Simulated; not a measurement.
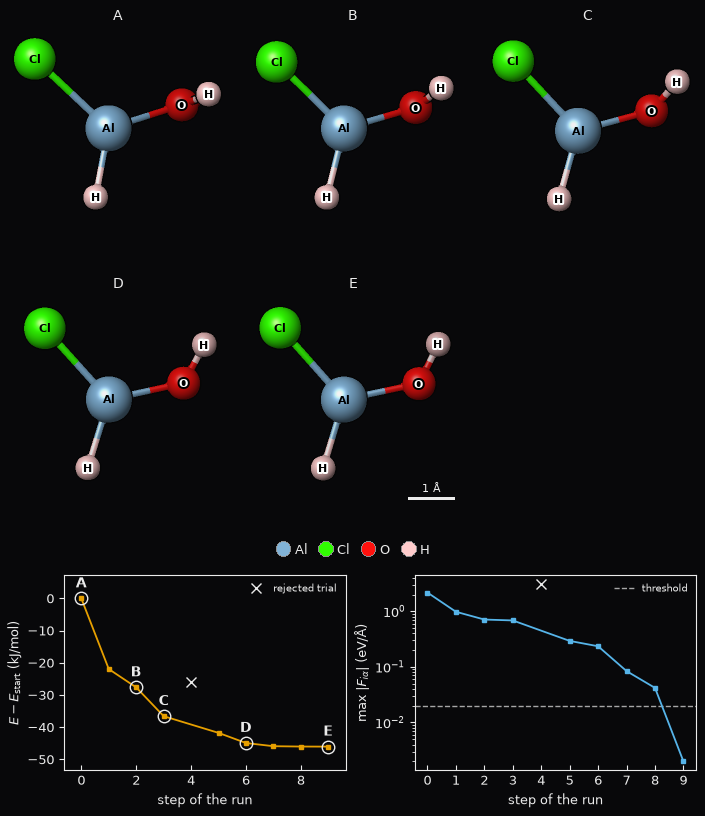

Frames of a relaxation of AlH$_{2}$OCl, marked on the history of the run. The picture is a ball-and-stick view, seen face on.

The run prepares the start of a later molecular dynamics calculation, from a guessed geometry.

Method: RKS PBE0-D4/def2-SVP. Set-up: no spin polarisation; force threshold 0.02 eV/Å; at most 40 steps.

### Describe the path.

An H atom moves most after the best rigid fit: 0.55 Å. Largest moves by element: H 0.55 Å, O 0.52 Å, Cl 0.23 Å, Al 0.12 Å. Some distances before and after: Al–Cl 2.230 → 2.104 Å, Al–O 1.780 → 1.691 Å, H–O 1.010 → 0.958 Å, Al–H 1.560 → 1.566 Å. Among the angles between lasting bonds that change: Al–O–H 109.5° → 127.9°. Among other motions, groups turn about Al–O by about 90°. The energy falls by 46.0 kJ/mol in 8 accepted moves (9 points after the start). Largest force component: 2.2 eV/Å at the start, 0.002 eV/Å at the end. The line search rejected the trial step at point 4 of the run, counted from 0. The run took 14 s on 1 thread of Arm Neoverse V2, on a shared host, peak memory 0.12 GiB. From step 0 to 2: the Cl atom moves most (0.16 Å), energy −27.6 kJ/mol. From step 2 to 3: an H atom moves most (0.17 Å), energy −8.94 kJ/mol. From step 3 to 6: O and H atoms move most (0.19 Å), energy −8.34 kJ/mol. From step 6 to 9: the O atom moves most (0.09 Å), energy −1.11 kJ/mol.
